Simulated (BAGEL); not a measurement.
# SClO2F (sulfuryl chloride fluoride): B3LYP/6-31G(d) (density fitting with qzvpp-jkfit, spherical functions)

Aim: the energy change on altering one bond length of SClO2F (sulfuryl chloride fluoride) at B3LYP/6-31G* (density fitting with qzvpp-jkfit, spherical functions), from 2 runs. 

The calculation is run with BAGEL 1.2.2.

## 1. Starting point

SClO2F has 5 atoms, charge 0, and is taken as a singlet. As SMILES, `O=S(=O)(F)Cl`. Geometry: relaxed at GFN2-xTB.

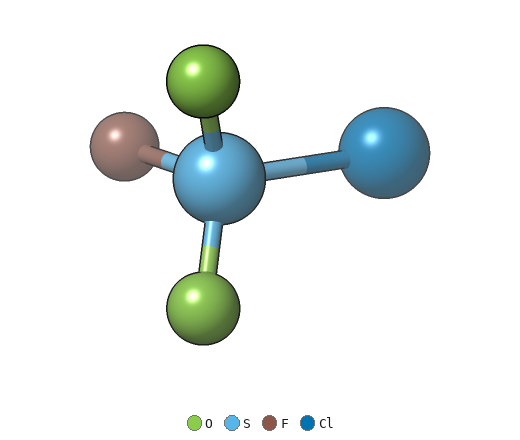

The structure, seen from a chosen angle (oxygen green, sulfur blue, fluorine brown, chlorine blue).

## 2. A single-point energy at B3LYP/6-31G(d) (density fitting with qzvpp-jkfit, spherical functions)

dft.json

```json
{ "bagel": [

{
  "title": "molecule",
  "basis": "6-31gs.json",
  "df_basis": "qzvpp-jkfit",
  "angstrom": true,
  "geometry": [
    { "atom": "O", "xyz": [      -0.106320,      -0.174430,       1.511240 ] },
    { "atom": "S", "xyz": [       0.117000,      -0.138330,       0.120060 ] },
    { "atom": "O", "xyz": [       1.169750,      -0.836360,      -0.505500 ] },
    { "atom": "F", "xyz": [      -1.260200,      -0.622100,      -0.592560 ] },
    { "atom": "Cl", "xyz": [       0.079760,       1.771230,      -0.533250 ] }
  ]
},

{
  "title": "ks",
  "xc_func": "b3lyp"
},

{
  "title": "print",
  "file": "orbitals.molden",
  "orbitals": true
}

]}
```

The basis set 6-31G* is read from a file made from the Basis Set Exchange's data (not shown).

Run with:

```bash
$ BAGEL_NUM_THREADS=1 BAGEL dft.json > dft.out
```

The log of the run:

```text
* using 1 threads per process

  ===============================================================
  ===============================================================

  *** Geometry ***

  { "atom" : "O", "xyz" : [     -0.200916,     -0.329625,      2.855830 ] },
  { "atom" : "S", "xyz" : [      0.221098,     -0.261406,      0.226881 ] },
  { "atom" : "O", "xyz" : [      2.210507,     -1.580491,     -0.955257 ] },
  { "atom" : "F", "xyz" : [     -2.381433,     -1.175599,     -1.119776 ] },
  { "atom" : "Cl", "xyz" : [      0.150725,      3.347140,     -1.007696 ] },

  Number of auxiliary basis functions:      487

  Since a DF basis is specified, we compute 2- and 3-index integrals:
    o Being stored without compression. Storage requirement is 0.024 GB

  Number of basis functions:       78
  Number of electrons      :       58

    * METHOD: MOLECULE                             0.24

  *** Kohn-Sham DFT ***

    * Removing 9542 points whose weight is below 1.00e-10
    * Grid points: 64988

  === Nuclear Repulsion ===
   339.6406195015

       - DIIS with orbital gradients will be used.

  === KS iteration (b3lyp / 6-31gs.json) ===
      0      -1053.79037372          0.14902229           0.26
      1      -1014.00204391          0.24177217           0.25
      2      -1028.22710491          0.17692294           0.25
      3      -1074.84647767          0.15300750           0.25
      4      -1105.91164900          0.07642456           0.25
      5      -1097.42553346          0.10528410           0.25
      6      -1107.36705282          0.04750314           0.25
      7      -1105.36982837          0.07348444           0.25
      8      -1105.79518769          0.07753165           0.25
      9      -1108.55102615          0.00565209           0.25
     10      -1108.54832531          0.00557435           0.25
     11      -1108.57617083          0.00054008           0.25
     12      -1108.57634906          0.00012456           0.26
     13      -1108.57635627          0.00002022           0.26
     14      -1108.57635627          0.00002107           0.26
     15      -1108.57635645          0.00000725           0.25
     16      -1108.57635646          0.00000332           0.25
     17      -1108.57635647          0.00000194           0.25
     18      -1108.57635647          0.00000033           0.25
     19      -1108.57635647          0.00000026           0.25
     20      -1108.57635647          0.00000006           0.26
     21      -1108.57635647          0.00000002           0.26
     22      -1108.57635647          0.00000001           0.25
    * SCF iteration converged.

    * Permanent dipole moment:
           (    0.137839,    -0.438527,     0.230130) a.u.

    * METHOD: KS                                   6.08

    * METHOD: PRINT                                0.02

  ===============================================================
```

Run time: 6.6 s. Hardware: 1 thread of Arm Neoverse V1, shared host; peak memory 0.29 GiB.

## 3. The distorted shape

input.json

```json
{ "bagel": [

{
  "title": "molecule",
  "basis": "6-31gs.json",
  "df_basis": "qzvpp-jkfit",
  "angstrom": true,
  "geometry": [
    { "atom": "O", "xyz": [    0.582248,    0.067444,    1.867533 ] },
    { "atom": "S", "xyz": [    0.805568,    0.103544,    0.476353 ] },
    { "atom": "O", "xyz": [    1.858318,   -0.594486,   -0.149207 ] },
    { "atom": "F", "xyz": [   -1.260200,   -0.622100,   -0.592560 ] },
    { "atom": "Cl", "xyz": [    0.768328,    2.013104,   -0.176957 ] }
  ]
},
{
  "title": "ks",
  "xc_func": "b3lyp"
},
{
  "title": "print",
  "file": "orbitals.molden",
  "orbitals": true
}

]}
```

The basis set 6-31G* is read from a file made from the Basis Set Exchange's data (not shown).

Run with:

```bash
$ BAGEL_NUM_THREADS=1 BAGEL input.json > input.out
```

The log of the run:

```text
* using 1 threads per process

  ===============================================================
  ===============================================================

  *** Geometry ***

  { "atom" : "O", "xyz" : [      1.100289,      0.127451,      3.529126 ] },
  { "atom" : "S", "xyz" : [      1.522303,      0.195670,      0.900177 ] },
  { "atom" : "O", "xyz" : [      3.511712,     -1.123416,     -0.281960 ] },
  { "atom" : "F", "xyz" : [     -2.381433,     -1.175599,     -1.119776 ] },
  { "atom" : "Cl", "xyz" : [      1.451929,      3.804215,     -0.334400 ] },

  Number of auxiliary basis functions:      487

  Since a DF basis is specified, we compute 2- and 3-index integrals:
    o Being stored without compression. Storage requirement is 0.024 GB

  Number of basis functions:       78
  Number of electrons      :       58

    * METHOD: MOLECULE                             0.24

  *** Kohn-Sham DFT ***

    * Removing 8711 points whose weight is below 1.00e-10
    * Grid points: 65819

  === Nuclear Repulsion ===
   311.6238537053

       - DIIS with orbital gradients will be used.

  === KS iteration (b3lyp / 6-31gs.json) ===
      0      -1038.70069907          0.13876624           0.26
      1       -891.07450517          0.18281618           0.25
      2      -1039.20706603          0.14810910           0.25
      3      -1075.93209597          0.10035249           0.25
      4      -1086.45773847          0.10955166           0.25
      5      -1105.46346509          0.06180703           0.25
      6      -1107.08572321          0.04409614           0.25
      7      -1106.66679506          0.05184496           0.25
      8      -1104.19940215          0.07778228           0.25
      9      -1108.40540970          0.01038235           0.25
     10      -1108.45703718          0.00451852           0.25
     11      -1108.46538179          0.00187399           0.25
     12      -1108.46689454          0.00125044           0.25
     13      -1108.46793662          0.00043813           0.25
     14      -1108.46803099          0.00007509           0.25
     15      -1108.46803404          0.00003168           0.25
     16      -1108.46803453          0.00001748           0.25
     17      -1108.46803475          0.00000719           0.25
     18      -1108.46803477          0.00000605           0.26
     19      -1108.46803480          0.00000242           0.25
     20      -1108.46803480          0.00000115           0.25
     21      -1108.46803480          0.00000077           0.25
     22      -1108.46803480          0.00000068           0.25
     23      -1108.46803480          0.00000042           0.27
     24      -1108.46803480          0.00000021           0.25
     25      -1108.46803480          0.00000023           0.25
     26      -1108.46803480          0.00000007           0.25
     27      -1108.46803480          0.00000004           0.25
     28      -1108.46803480          0.00000003           0.26
     29      -1108.46803480          0.00000003           0.25
     30      -1108.46803480          0.00000001           0.25
     31      -1108.46803480          0.00000002           0.25
     32      -1108.46803480          0.00000001           0.25
    * SCF iteration converged.

    * Permanent dipole moment:
           (   -0.853835,    -0.893786,    -0.247394) a.u.

    * METHOD: KS                                   8.62

    * METHOD: PRINT                                0.02

  ===============================================================
```

Wall time 9 s (1 thread of Arm Neoverse V1, shared host); peak memory 0.29 GiB.

## 4. Outcome

Level: B3LYP/6-31G* (density fitting with qzvpp-jkfit, spherical functions).

| quantity | value |
| --- | --- |
| first shape: total energy | -1108.57636 Eh |
| first shape: dipole moment | 1.31 D |
| first shape: HOMO energy | -9.71 eV |
| first shape: LUMO energy | -2.76 eV |
| first shape: HOMO–LUMO gap | 6.96 eV |
| distorted shape: total energy | -1108.46803 Eh |
| distorted shape: dipole moment | 3.20 D |
| distorted shape: HOMO energy | -9.13 eV |
| distorted shape: LUMO energy | -5.86 eV |
| distorted shape: HOMO–LUMO gap | 3.27 eV |
| energy change with the S2–F4 bond stretched from 1.624 to 2.436 Å | 2.948 eV |

**Reading.** One bond (distorted shape) is far stretched, which a spin-restricted single reference describes badly; a broken-symmetry solution may lie lower. With the S2–F4 bond stretched from 1.624 to 2.436 Å the energy rises by 2.95 eV (68 kcal/mol). The first shape isn't relaxed at this level, so the change isn't measured from a minimum. A restricted reference can't describe the breaking bond well at this length.
